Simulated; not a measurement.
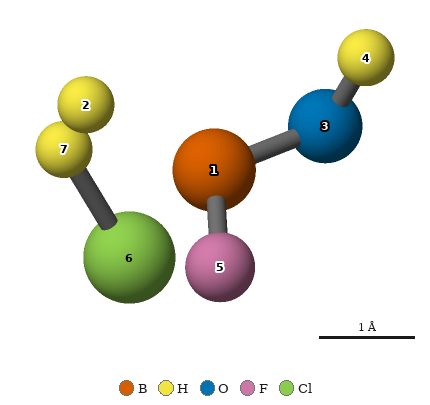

The structure as given in the input (ball-and-stick view, seen at a tilt; atoms are numbered from 1 in the order of the input).

# Geometry relaxation of BH3ClOF

BH3ClOF, computed with RKS PBE0-D4/cc-pVDZ.

The input holds or restrains some coordinates. It belongs to a series of runs on one base structure; here: pulled along the bonds that form and break, towards end B. Figures and captions count atoms from 1; the log counts them from 0 in places.

## Output
```
The last accepted step is kept in [file] (removed where the run ends without a failure and the disk answers)
Engine: dft, x86_64-unknown-linux-gnu
Functional definition: PBE0
  parameter a = 0.25
  parameter kappa = 0.804
  parameter beta = 0.06672455060314922
  exchange = (1 - a)*pbe_x(kappa = kappa, mu = beta*pi^2/3) + a*exact_x
  correlation = pbe_c(beta = beta)
800 factors; integrals over basis functions are off by at most 4.0e-4 eV
mean field evaluation 1: about -17998.8890 eV, gradient 4.6e1 eV
mean field evaluation 2: about -17992.5004 eV, gradient 7.5e1 eV
mean field evaluation 4: about -18002.4418 eV, gradient 2.9e0 eV
mean field evaluation 8: about -18002.5071 eV, gradient 9.0e-2 eV
mean field evaluation 16: about -18002.5071 eV, gradient 1.1e-5 eV
mean field -18002.50707819 eV, -661.5799325858 hartree, gradient 1.1e-5 eV, S^2 0.000000; 0 other end points of the search recorded, 0 dependent functions left out
the calculation of the forces begins
reference -18002.50709870 eV, -661.5799333396 hartree; 21, 21 occupied and 54, 54 virtual orbitals, 800 factors
relax step   1: F+E_penalty+E_count = -18002.60190714 eV  Δ(F+E_penalty+E_count) = +0.000e0 eV  max|allowed force component| = 3.677e0 eV/Å  E_restraint = 29.26564629 eV  max|allowed force component, restraints' pulls added| = 2.922e1 eV/Å  Δτ_max = 0.0000 Å  (27 SCF iters, accepted)
  distance B 0 - Cl 5 = 2.1600 Å
  distance H 6 - H 1 = 0.8848 Å
  distance B 0 - H 1 = 1.5400 Å
  distance H 6 - Cl 5 = 1.5269 Å
these checks for a lower state are left out or cut short: starts, cluster_reference, orbital_swaps, neighbouring_geometries, increment
800 factors; integrals over basis functions are off by at most 9.0e-4 eV
mean field -18003.16571951 eV, -661.6041372079 hartree, gradient 2.1e-5 eV, S^2 0.000000; 0 other end points of the search recorded, 0 dependent functions left out
[... from here on the field's lines of each further geometry are left out, up to the last ...]
relax step   2: F+E_penalty+E_count = -18003.26208041 eV  Δ(F+E_penalty+E_count) = -6.602e-1 eV  max|allowed force component| = 5.223e0 eV/Å  E_restraint = 12.06036311 eV  max|allowed force component, restraints' pulls added| = 1.755e1 eV/Å  Δτ_max = 0.1999 Å  (33 SCF iters, accepted)
relax step   3: F+E_penalty+E_count = -18004.34581295 eV  Δ(F+E_penalty+E_count) = -1.084e0 eV  max|allowed force component| = 4.431e0 eV/Å  E_restraint = 3.38182077 eV  max|allowed force component, restraints' pulls added| = 9.909e0 eV/Å  Δτ_max = 0.1950 Å  (34 SCF iters, accepted)
relax step   4: F+E_penalty+E_count = -18005.24119673 eV  Δ(F+E_penalty+E_count) = -8.954e-1 eV  max|allowed force component| = 2.723e0 eV/Å  E_restraint = 0.18947512 eV  max|allowed force component, restraints' pulls added| = 2.781e0 eV/Å  Δτ_max = 0.1948 Å  (34 SCF iters, accepted)
relax step   5: F+E_penalty+E_count = -18005.44583308 eV  Δ(F+E_penalty+E_count) = -2.046e-1 eV  max|allowed force component| = 1.498e0 eV/Å  E_restraint = 0.10136423 eV  max|allowed force component, restraints' pulls added| = 1.673e0 eV/Å  Δτ_max = 0.2000 Å  (27 SCF iters, accepted)
relax step   6: F+E_penalty+E_count = -18005.53338372 eV  Δ(F+E_penalty+E_count) = -8.755e-2 eV  max|allowed force component| = 1.094e0 eV/Å  E_restraint = 0.22946148 eV  max|allowed force component, restraints' pulls added| = 3.439e0 eV/Å  Δτ_max = 0.1383 Å  (29 SCF iters, rejected (line search))
relax step   7: F+E_penalty+E_count = -18005.53101427 eV  Δ(F+E_penalty+E_count) = -8.518e-2 eV  max|allowed force component| = 1.448e0 eV/Å  E_restraint = 0.09055553 eV  max|allowed force component, restraints' pulls added| = 6.741e-1 eV/Å  Δτ_max = 0.0672 Å  (29 SCF iters, accepted)
relax step   8: F+E_penalty+E_count = -18005.57555251 eV  Δ(F+E_penalty+E_count) = -4.454e-2 eV  max|allowed force component| = 1.616e0 eV/Å  E_restraint = 0.08225464 eV  max|allowed force component, restraints' pulls added| = 3.185e-1 eV/Å  Δτ_max = 0.1000 Å  (29 SCF iters, accepted)
relax step   9: F+E_penalty+E_count = -18005.58618900 eV  Δ(F+E_penalty+E_count) = -1.064e-2 eV  max|allowed force component| = 1.625e0 eV/Å  E_restraint = 0.08250377 eV  max|allowed force component, restraints' pulls added| = 3.820e-1 eV/Å  Δτ_max = 0.0707 Å  (29 SCF iters, accepted)
the calculation of the forces begins
reference -18005.49272933 eV, -661.6896532415 hartree; 21, 21 occupied and 54, 54 virtual orbitals, 800 factors
relax step  10: F+E_penalty+E_count = -18005.58605941 eV  Δ(F+E_penalty+E_count) = +1.296e-4 eV  max|allowed force component| = 1.806e0 eV/Å  E_restraint = 0.07848774 eV  max|allowed force component, restraints' pulls added| = 4.634e-2 eV/Å  Δτ_max = 0.0282 Å  (31 SCF iters, accepted)
  distance B 0 - Cl 5 = 1.8189 Å
  distance H 6 - H 1 = 0.7188 Å
  distance B 0 - H 1 = 2.3960 Å
  distance H 6 - Cl 5 = 2.5773 Å
800 factors; integrals over basis functions are off by at most 5.3e-4 eV
mean field evaluation 96: about -18005.4927 eV, gradient 8.1e-4 eV
```

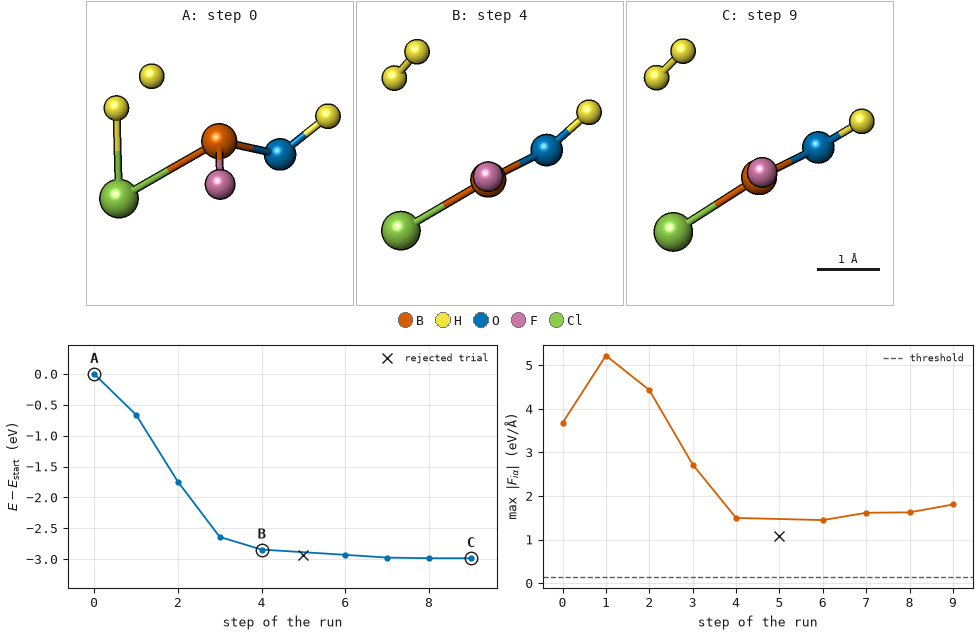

Frames of the restrained relaxation (ball-and-stick view, seen at a tilt) above the curves, on which the letters mark them (the first geometry is step 0 here and step 1 in the log).

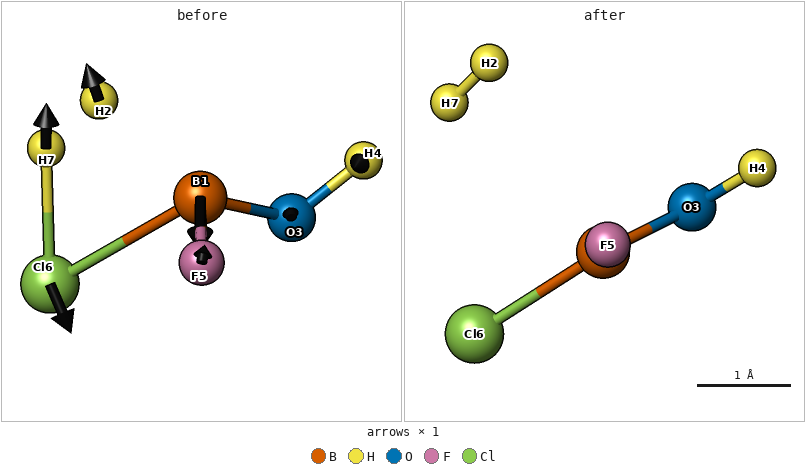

Before (left) and after (right) the restrained relaxation, at one scale (ball-and-stick view, seen at a tilt). The black arrows give the displacements, at true length. B1 moves most after the best rigid fit: 0.65 Å. Largest moves by element: B 0.65 Å, Cl 0.59 Å, H 0.51 Å, F 0.21 Å, O 0.16 Å. Distances before and after: Cl6–H7 1.527 → 2.577 Å, B1–Cl6 2.160 → 1.819 Å, H2–H7 0.885 → 0.719 Å, B1–O3 1.410 → 1.341 Å. Bonds break: Cl6–H7 (1.53 → 2.58 Å). Among the angles that change: O3–B1–Cl6 96.8° → 118.7°, F5–B1–Cl6 101.3° → 118.2°, O3–B1–F5 120.0° → 123.0°. After 9 geometry steps the energy has fallen by 2.984 eV. The largest force component goes from 3.7 to 1.8 eV/Å. The line search rejected the trial step at point 5 (counted from 0) and went back. (Atoms are counted from 1 in the order of the input.)

```
mean field -18005.49270867 eV, -661.6896524822 hartree, gradient 1.3e-5 eV, S^2 0.000000; 1 other end points of the search recorded, 0 dependent functions left out
the calculation of the forces begins
reference -18005.49272933 eV, -661.6896532415 hartree; 21, 21 occupied and 54, 54 virtual orbitals, 800 factors
Total energy: -18005.58608007 eV, -661.6930838181 hartree
Atom 0 at     0.128724     0.529125    -0.356378 Å, force    -0.067637     1.200611     0.126751 eV/Å
Atom 1 at    -0.040475    -0.232124     1.909218 Å, force    -0.184537    -1.806018     0.020561 eV/Å
Atom 2 at     1.330537    -0.016201    -0.593629 Å, force    -0.019295     0.004341     0.004218 eV/Å
Atom 3 at     1.259445    -0.938076    -0.875746 Å, force    -0.009949     0.013306     0.010018 eV/Å
Atom 4 at    -1.016710    -0.131827    -0.530029 Å, force     0.046342     0.018694     0.003335 eV/Å
Atom 5 at     0.045071     2.280222     0.128416 Å, force     0.061194    -1.023135    -0.479655 eV/Å
Atom 6 at     0.030508     0.480281     1.972948 Å, force     0.173882     1.592201     0.314771 eV/Å
Dipole moment:     0.121871    -0.481287    -0.093064 e Å
```

## Trajectory as extended XYZ (Å, eV, eV/Å), 10 frames, from step=1 to step=10
```
7
Properties=species:S:1:pos:R:3:forces:R:3 step=1 energy=-18002.60191
B     0.0000    0.0000    0.0000    2.0213   2.8814  -0.0090
H     0.0000    0.0000    1.5400   -0.2709  -3.6772  -1.1986
O     1.2211    0.0000   -0.7050   -0.5845  -2.9638   1.1635
H     1.5209   -0.9519   -0.8599   -0.4375   1.7291   0.1417
F    -1.1431    0.0000   -0.6600   -0.7821  -1.0797   0.5509
Cl    0.0968    2.0475    0.6811    0.0009   1.6393  -0.0759
H     0.0414    0.8758    1.6586    0.0528   1.4708  -0.5725
7
Properties=species:S:1:pos:R:3:forces:R:3 step=2 energy=-18003.26208
B     0.0159    0.1321   -0.1170    1.5450   5.2226  -1.2608
H    -0.0025   -0.0386    1.7361   -0.1319  -2.3610   0.2050
O     1.2404   -0.0130   -0.7249   -0.6961  -2.1214   1.4613
H     1.5142   -0.9499   -0.8558   -0.2370   0.7080  -0.1899
F    -1.1643   -0.0143   -0.6779   -0.3387  -1.4044   0.7990
Cl    0.0995    2.1322    0.5150   -0.1607  -0.6639  -0.9270
H     0.0339    0.7229    1.7794    0.0194   0.6201  -0.0876
7
Properties=species:S:1:pos:R:3:forces:R:3 step=3 energy=-18004.34581
B     0.0316    0.2872   -0.2342    0.7194   4.4312  -1.1267
H    -0.0059   -0.0791    1.8637   -0.2192  -4.1831   0.2334
O     1.2482   -0.0290   -0.7163   -0.1719  -0.9417   0.9746
H     1.5067   -0.9514   -0.8562   -0.3773   0.0735  -0.1871
F    -1.1718   -0.0365   -0.6707    0.1014  -1.0127   0.6751
Cl    0.0997    2.1763    0.3703   -0.2123  -1.6111  -0.9039
H     0.0285    0.6040    1.8982    0.1598   3.2440   0.3346
7
Properties=species:S:1:pos:R:3:forces:R:3 step=4 energy=-18005.24120
B     0.0477    0.4443   -0.3482    0.1976   1.6700  -0.7500
H    -0.0125   -0.1609    1.9398   -0.1568  -2.7226  -0.0965
O     1.2608   -0.0362   -0.6926   -0.2188   0.2343   0.6319
H     1.4823   -0.9564   -0.8569   -0.6026  -0.1531  -0.1194
F    -1.1629   -0.0607   -0.6449    0.8455  -0.1377   0.4892
Cl    0.0958    2.2073    0.2221   -0.1943  -1.2117  -0.6043
H     0.0259    0.5338    2.0354    0.1294   2.3209   0.4491
7
Properties=species:S:1:pos:R:3:forces:R:3 step=5 energy=-18005.44583
B     0.0544    0.5305   -0.3880   -0.2298   1.2148   0.4426
H    -0.0337   -0.2548    1.8571   -0.3439  -1.4976   0.1351
O     1.2473   -0.0152   -0.6057    0.6992   0.1104   0.0212
H     1.4071   -0.9605   -0.7069   -0.5928   0.0915  -0.1182
F    -1.1259   -0.0707   -0.5521    0.2548   0.0562  -0.0066
Cl    0.0558    2.2913    0.1627   -0.1009  -1.2259  -0.7359
H     0.1321    0.4508    1.8877    0.3134   1.2504   0.2618
7
Properties=species:S:1:pos:R:3:forces:R:3 step=6 energy=-18005.53338 accepted=F
B     0.0619    0.5560   -0.3728   -0.2147   0.6475   0.1664
H    -0.1382   -0.2570    1.8779    0.2312   0.3424   0.1586
O     1.2571   -0.0083   -0.5655    0.6281   0.1744   0.0048
H     1.3790   -0.9563   -0.7160   -0.5938   0.2902  -0.0344
F    -1.1012   -0.0818   -0.5585    0.2235   0.1812   0.0452
Cl    0.0168    2.3109    0.1240   -0.0007  -1.0943  -0.5747
H     0.2617    0.4079    1.8657   -0.2737  -0.5414   0.2341
7
Properties=species:S:1:pos:R:3:forces:R:3 step=7 energy=-18005.53101
B     0.0716    0.5348   -0.3665   -0.3699   0.9065  -0.0399
H    -0.0542   -0.2494    1.8898   -0.3860  -1.4479   0.0871
O     1.2638   -0.0141   -0.5930    0.6741  -0.0143   0.0882
H     1.3786   -0.9575   -0.7677   -0.5351   0.2036  -0.0388
F    -1.1019   -0.0769   -0.5720    0.2977   0.0653   0.1264
Cl    0.0435    2.2845    0.1308   -0.0338  -0.9453  -0.4787
H     0.1357    0.4500    1.9334    0.3530   1.2320   0.2559
7
Properties=species:S:1:pos:R:3:forces:R:3 step=8 energy=-18005.57555
B     0.1028    0.5306   -0.3641   -0.0580   1.0820   0.1027
H    -0.0741   -0.2286    1.9025   -0.3929  -1.6158   0.0318
O     1.3021   -0.0156   -0.5923    0.3185  -0.0543   0.0057
H     1.3156   -0.9504   -0.8450   -0.2714   0.2222   0.0382
F    -1.0480   -0.1148   -0.5505    0.0071   0.0044   0.0319
Cl    0.0394    2.2809    0.1353    0.0268  -1.0321  -0.5136
H     0.0994    0.4693    1.9690    0.3699   1.3935   0.3034
7
Properties=species:S:1:pos:R:3:forces:R:3 step=9 energy=-18005.58619
B     0.1275    0.5287   -0.3461    0.0863   1.3340   0.0949
H    -0.0605   -0.2377    1.9171   -0.2507  -1.6251   0.0832
O     1.3306   -0.0123   -0.5827    0.0158  -0.3787  -0.1389
H     1.2579   -0.9365   -0.8834    0.0206   0.3820   0.1545
F    -1.0105   -0.1340   -0.5219   -0.1640  -0.0716  -0.0102
Cl    0.0427    2.2877    0.1192    0.0529  -1.0686  -0.4400
H     0.0495    0.4755    1.9526    0.2390   1.4280   0.2565
7
Properties=species:S:1:pos:R:3:forces:R:3 step=10 energy=-18005.58606
B     0.1287    0.5291   -0.3564   -0.0676   1.2006   0.1268
H    -0.0405   -0.2321    1.9092   -0.1845  -1.8060   0.0206
O     1.3305   -0.0162   -0.5936   -0.0193   0.0043   0.0042
H     1.2594   -0.9381   -0.8757   -0.0099   0.0133   0.0100
F    -1.0167   -0.1318   -0.5300    0.0463   0.0187   0.0033
Cl    0.0451    2.2802    0.1284    0.0612  -1.0231  -0.4797
H     0.0305    0.4803    1.9729    0.1739   1.5922   0.3148
```

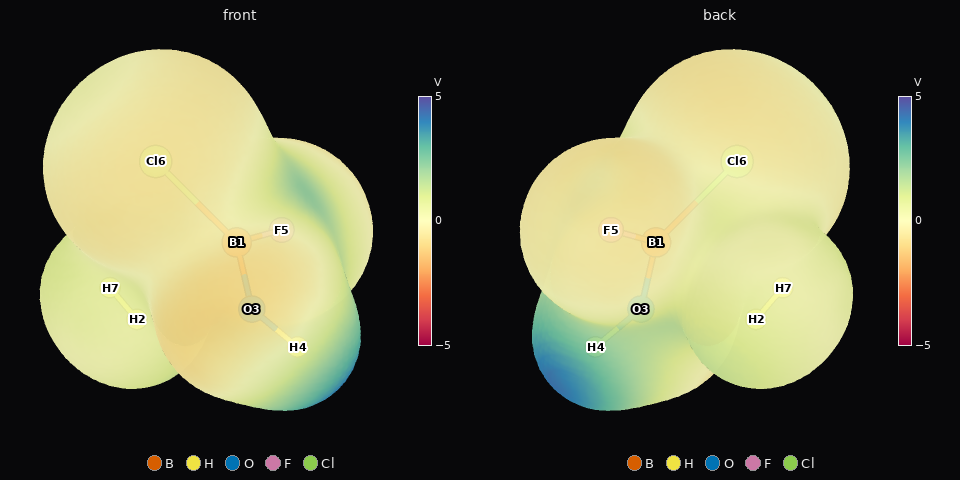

The molecular electrostatic potential painted on the density surface at 0.004 e/bohr³, seen at a tilt and from behind; red is negative and blue positive.

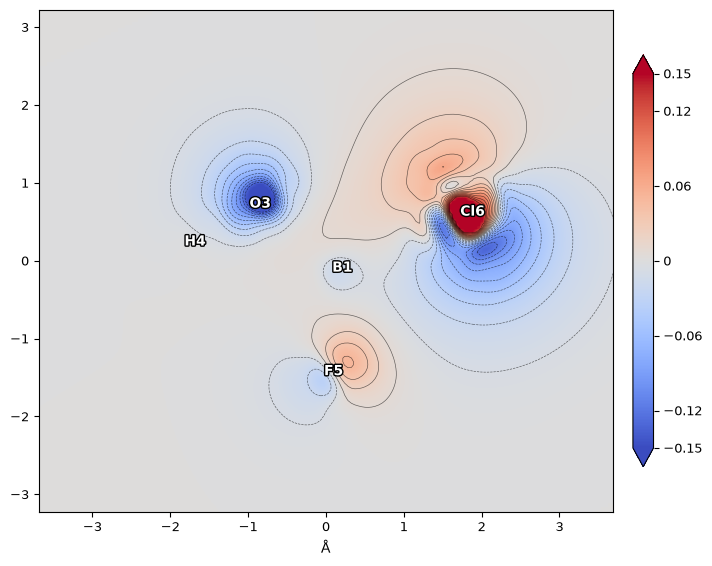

One frontier orbital on the plane of atoms F5, B1 and Cl6 (values in Å⁻³ᐟ²; the overall sign is arbitrary). The HOMO−1, at −9.22 eV.

This output came from the following input.

## Input file
```yaml
crystal:
  periodic: [false, false, false]
  atoms:
    - { symbol: B, position_ang: [0.0, 0.0, 0.0] }
    - { symbol: H, position_ang: [0.0, 0.0, 1.54] }
    - { symbol: O, position_ang: [1.2211, 0.0, -0.705] }
    - { symbol: H, position_ang: [1.5209, -0.9519, -0.8599] }
    - { symbol: F, position_ang: [-1.1431, 0.0, -0.66] }
    - { symbol: Cl, position_ang: [0.0968, 2.0475, 0.6811] }
    - { symbol: H, position_ang: [0.0414, 0.8758, 1.6586] }
basis:
  gaussian: { orbitals: cc-pVDZ }
hamiltonian:
  xc: pbe0
  dispersion: d4
relax:
  f_tol: 0.15
  max_steps: 25
  restrain:
    - { distance: [0, 5], at: 1.86, k: 30.0 }
    - { distance: [6, 1], at: 0.66, k: 30.0 }
    - { distance: [0, 1], at: 2.39, k: 30.0 }
    - { distance: [6, 5], at: 2.57, k: 30.0 }
output:
  orbitals: {}
```

Command:
```bash
dft run input.yaml --threads 1 --pin off --max-ram 2048MiB --backend cpu --events-out ev --progress --plain --runs-dir out
```

## Key numbers

| quantity | value |
| --- | --- |
| outcome | converged under the restraints of the input |
| total energy | −18005.5861 eV |
| mean-field energy | −18005.4927 eV |
| largest force (length of the vector) at the end, held atoms and coordinates included | 1.816 eV/Å |
| hardware | 1 thread of Intel Xeon @ 2.50GHz (Skylake/Cascade Lake), 32 GiB of memory available, shared host |
| wall time | 40 s |
| peak memory | 0.16 GiB |
